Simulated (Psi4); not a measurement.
# BLYP/aug-cc-pVDZ run of Si2H6 (disilane)

What is the vertical singlet–triplet gap of Si2H6 (disilane) at BLYP/aug-cc-pVDZ? 

The results are computed with Psi4 1.11.

### Step 1. The structure to begin with

Si2H6 has 8 atoms, charge 0, and is taken as a singlet. SMILES: `[SiH3][SiH3]`. The coordinates come from a PBE0-D4/def2-TZVP relaxation.

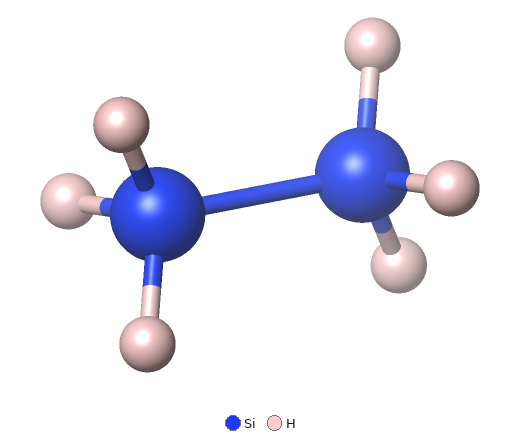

The structure, seen from a chosen angle (silicon blue, hydrogen pink).

### Step 2. Energy and forces at BLYP/aug-cc-pVDZ

h6si2.json reads:

```json
{
  "schema_name": "qcschema_input",
  "schema_version": 1,
  "molecule": {
    "schema_name": "qcschema_molecule",
    "schema_version": 2,
    "symbols": ["Si", "Si", "H", "H", "H", "H", "H", "H"],
    "geometry": [-0.64345175, 0.92634375, -1.89898578, 0.68691545, -0.95317786, 1.87271859, 1.57584262, 1.79183831, -3.39186942, -2.1030762, -0.91443847, -3.44289203, -2.28278916, 3.14469324, -1.35663438, 2.15239806, 0.88552566, 3.4134123, 2.32077265, -3.17568475, 1.33036719, -1.53256789, -1.8126253, 3.36862579],
    "molecular_charge": 0,
    "molecular_multiplicity": 1,
    "fix_symmetry": "c1",
    "fix_com": true,
    "fix_orientation": true
  },
  "driver": "gradient",
  "model": {
    "method": "blyp",
    "basis": "aug-cc-pVDZ"
  },
  "keywords": {
    "reference": "rks",
    "puream": true,
    "e_convergence": 1e-09,
    "d_convergence": 1e-08,
    "scf_type": "pk",
    "dft_radial_points": 99,
    "dft_spherical_points": 590
  }
}
```

Run with:

```sh
$ psi4 --qcschema h6si2.json -n 1 --memory 1600MB
```

stdout (excerpt; [...] marks lines left out):

```text
[...]
  Running in c1 symmetry.
[...]
  Nuclear repulsion =   90.773081169321117
[...]
  Multiplicity = 1
[...]
  Nalpha       = 17
  Nbeta        = 17
[...]
    Number of basis functions: 108
[...]
   @RKS iter   1:  -582.41405508139439   -3.50923e-01   3.37752e-03 DIIS/ADIIS
[...]
   @RKS iter   8:  -582.53824057524434   -1.37561e-11   5.29626e-09 DIIS
[...]
    Orbital Energies [Eh]
    ---------------------
    Doubly Occupied:
       1A    -65.494975     2A    -65.494971     3A     -5.063415
       4A     -5.063404     5A     -3.482616     6A     -3.482247
       7A     -3.482247     8A     -3.482207     9A     -3.482206
      10A     -3.482043    11A     -0.512562    12A     -0.454026
      13A     -0.322752    14A     -0.322745    15A     -0.299538
      16A     -0.299531    17A     -0.262844
[...]
  @RKS Final Energy:  -582.53824057524434
   => Energetics <=
    Nuclear Repulsion Energy =             90.7730811693211166
    One-Electron Energy =                -986.2816063263599062
    Two-Electron Energy =                 356.9394375564340294
    DFT Exchange-Correlation Energy =     -43.9691529746396412
    Empirical Dispersion Energy =           0.0000000000000000
    VV10 Nonlocal Energy =                  0.0000000000000000
    Total Energy =                       -582.5382405752443447
[...]
 Multipole Moments:
 ------------------------------------------------------------------------------------
     Multipole            Electronic (a.u.)      Nuclear  (a.u.)        Total (a.u.)
 ------------------------------------------------------------------------------------
 L = 1.  Multiply by 2.5417464519 to convert [e a0] to [Debye]
 Dipole X            :         -0.7391104            0.7390719           -0.0000385
 Dipole Y            :          0.4564105           -0.4563688            0.0000416
 Dipole Z            :          0.4467775           -0.4467312            0.0000463
 Magnitude           :                                                    0.0000732
[...]
  -Total Gradient:
     Atom            X                  Y                   Z
    ------   -----------------  -----------------  -----------------
       1        0.000238938939    -0.000359172724     0.000721193908
       2       -0.000257982692     0.000379597013    -0.000698922284
       3       -0.004281510388    -0.001807310471     0.003150739261
       4        0.002953594764     0.003514156421     0.003255292104
       5        0.003302773391    -0.004476554383    -0.000848704659
       6       -0.002965243801    -0.003520779985    -0.003261087791
       7       -0.003286233645     0.004468025519     0.000847780129
       8        0.004295666192     0.001802036663    -0.003166294287
[...]
```

The result, in JSON:

```text
{
 "driver": "gradient",
 "model": {
  "method": "blyp",
  "basis": "aug-cc-pVDZ"
 },
 "success": true,
 "return_result": [0.00023893893858162665, -0.0003591727241100337, 0.0007211939078844432, -0.0002579826919089402, 0.0003795970126687087, -0.0006989222837460035, -0.004281510388494669, -0.0018073104711369345, 0.0031507392605683027, 0.0029535947635515453, 0.0035141564208769627, 0.003255292103692381, 0.003302773390884736, -0.004476554383231218, -0.0008487046592295378, -0.002965243801317352, -0.0035207799849674287, -0.0032610877907111313, -0.0032862336447337243, 0.0044680255192625085, 0.0008477801288176295, 0.004295666191580533, 0.0018020366633605817, -0.0031662942872400235],
 "properties": {
  "calcinfo_nbasis": 108,
  "calcinfo_nmo": 108,
  "calcinfo_nalpha": 17,
  "calcinfo_nbeta": 17,
  "calcinfo_natom": 8,
  "nuclear_repulsion_energy": 90.77308116932112,
  "return_energy": -582.5382405752443,
  "return_gradient": [0.00023893893858162665, -0.0003591727241100337, 0.0007211939078844432, -0.0002579826919089402, 0.0003795970126687087, -0.0006989222837460035, -0.004281510388494669, -0.0018073104711369345, 0.0031507392605683027, 0.0029535947635515453, 0.0035141564208769627, 0.003255292103692381, 0.003302773390884736, -0.004476554383231218, -0.0008487046592295378, -0.002965243801317352, -0.0035207799849674287, -0.0032610877907111313, -0.0032862336447337243, 0.0044680255192625085, 0.0008477801288176295, 0.004295666191580533, 0.0018020366633605817, -0.0031662942872400235],
  "scf_one_electron_energy": -986.2816063263599,
  "scf_two_electron_energy": 356.93943755643403,
  "scf_xc_energy": -43.96915297463964,
  "scf_dipole_moment": [-3.848734226141737e-05, 4.1642005505604374e-05, 4.630026197460779e-05],
  "scf_total_energy": -582.5382405752443,
  "scf_total_gradient": [0.00023893893858162665, -0.0003591727241100337, 0.0007211939078844432, -0.0002579826919089402, 0.0003795970126687087, -0.0006989222837460035, -0.004281510388494669, -0.0018073104711369345, 0.0031507392605683027, 0.0029535947635515453, 0.0035141564208769627, 0.003255292103692381, 0.003302773390884736, -0.004476554383231218, -0.0008487046592295378, -0.002965243801317352, -0.0035207799849674287, -0.0032610877907111313, -0.0032862336447337243, 0.0044680255192625085, 0.0008477801288176295, 0.004295666191580533, 0.0018020366633605817, -0.0031662942872400235],
  "scf_iterations": 8
 }
}
```

Run time: 73 s. Hardware: 1 thread of Intel Xeon Platinum 8259CL at 2.50GHz (Skylake/Cascade Lake), shared host; peak memory 0.68 GiB.

### Step 3. The triplet, same level

h6si2.xyz reads:

```xyz
8
H6Si2
Si    -0.340500     0.490200    -1.004900
Si     0.363500    -0.504400     0.991000
H      0.833900     0.948200    -1.794900
H     -1.112900    -0.483900    -1.821900
H     -1.208000     1.664100    -0.717900
H      1.139000     0.468600     1.806300
H      1.228100    -1.680500     0.704000
H     -0.811000    -0.959200     1.782600
```

h6si2_ase.py reads:

```python
import numpy as np
from ase.calculators.psi4 import Psi4
from ase.io import read

a = read('h6si2.xyz')
calc = Psi4(atoms=a, method='blyp', basis='aug-cc-pVDZ', memory='1600MB', num_threads=1, charge=0, multiplicity=3, label='psi4-calc', reference='uks')
calc.psi4.set_options({'puream': True, 'e_convergence': 1e-09, 'd_convergence': 1e-08, 'scf_type': 'pk', 'dft_radial_points': 99, 'dft_spherical_points': 590, 'maxiter': 100})
a.calc = calc

forces = a.get_forces()
print(f'energy: {a.get_potential_energy():.6f} eV')
print('forces / eV A^-1')
print(np.round(forces, 5))
```

Run with:

```sh
$ python h6si2_ase.py
```

psi4-calc.dat (excerpt; [...] marks lines left out):

```text
[...]
  Running in c1 symmetry.
[...]
  Nuclear repulsion =   90.773081159957201
[...]
  Multiplicity = 3
[...]
  Nalpha       = 18
  Nbeta        = 16
[...]
    Number of basis functions: 108
[...]
   @UKS iter   1:  -582.19740497614055   -1.34273e-01   3.03582e-03 ADIIS/DIIS
[...]
   @UKS iter  66:  -582.30116952200706   -3.41061e-13   3.68588e-09 DIIS
[...]
   @S^2 Observed:                2.003298513E+00
[...]
  @UKS Final Energy:  -582.30116952200706
   => Energetics <=
    Nuclear Repulsion Energy =             90.7730811599572007
    One-Electron Energy =                -984.9970735333292851
    Two-Electron Energy =                 355.8480451905518862
    DFT Exchange-Correlation Energy =     -43.9252223391868100
    Empirical Dispersion Energy =           0.0000000000000000
    VV10 Nonlocal Energy =                  0.0000000000000000
    Total Energy =                       -582.3011695220070578
[...]
 Multipole Moments:
 ------------------------------------------------------------------------------------
     Multipole            Electronic (a.u.)      Nuclear  (a.u.)        Total (a.u.)
 ------------------------------------------------------------------------------------
 L = 1.  Multiply by 2.5417464519 to convert [e a0] to [Debye]
 Dipole X            :         -0.0012788            0.0000845           -0.0011943
 Dipole Y            :          0.0005363           -0.0000845            0.0004518
 Dipole Z            :          0.0006814           -0.0000845            0.0005969
 Magnitude           :                                                    0.0014095
[...]
  -Total Gradient:
     Atom            X                  Y                   Z
    ------   -----------------  -----------------  -----------------
       1        0.009295927952     0.001801080604     0.016857099581
       2       -0.009572979662    -0.001692992044    -0.016700794796
       3       -0.014005033393    -0.012250011173     0.008797569113
       4        0.001322537532     0.010112626179    -0.004344482569
       5        0.006664100717    -0.019483859699    -0.001958940615
       6       -0.001286865290    -0.010136154767     0.004315218535
       7       -0.006490566553     0.019486790532     0.001969525977
       8        0.014072862302     0.012162540111    -0.008935202861
[...]
```

On the terminal:

```text
energy: -15845.221906 eV
forces / eV A^-1
[[-0.47802 -0.09262 -0.86683]
 [ 0.49226  0.08706  0.85879]
 [ 0.72017  0.62992 -0.45239]
 [-0.06801 -0.52001  0.2234 ]
 [-0.34268  1.0019   0.10073]
 [ 0.06617  0.52122 -0.2219 ]
 [ 0.33376 -1.00205 -0.10128]
 [-0.72366 -0.62542  0.45947]]
```

Wall time 5.8 min (1 thread of Intel Xeon Platinum 8259CL at 2.50GHz (Skylake/Cascade Lake), shared host); peak memory 0.72 GiB.

### Step 4. Outcome

At BLYP/aug-cc-pVDZ:

| quantity | value |
| --- | --- |
| singlet: total energy | -582.53824 Eh |
| singlet: dipole moment | 0.00 D |
| singlet: HOMO energy | -7.15 eV |
| singlet: LUMO energy | -0.63 eV |
| singlet: HOMO–LUMO gap | 6.52 eV |
| singlet: largest force on an atom | 0.290 eV/Å |
| triplet: total energy | -582.30117 Eh |
| triplet: dipole moment | 0.00 D |
| triplet: HOMO energy (highest over α and β) | -1.21 eV |
| triplet: ⟨S²⟩ | 2.003 |
| triplet: largest force on an atom | 1.064 eV/Å |
| vertical energy of the triplet above the singlet | 6.451 eV |

At this shape the triplet lies 6.45 eV (149 kcal/mol) above the singlet. The largest force (singlet) is 0.29 eV/Å: the shape isn't a stationary point for this species at this level.
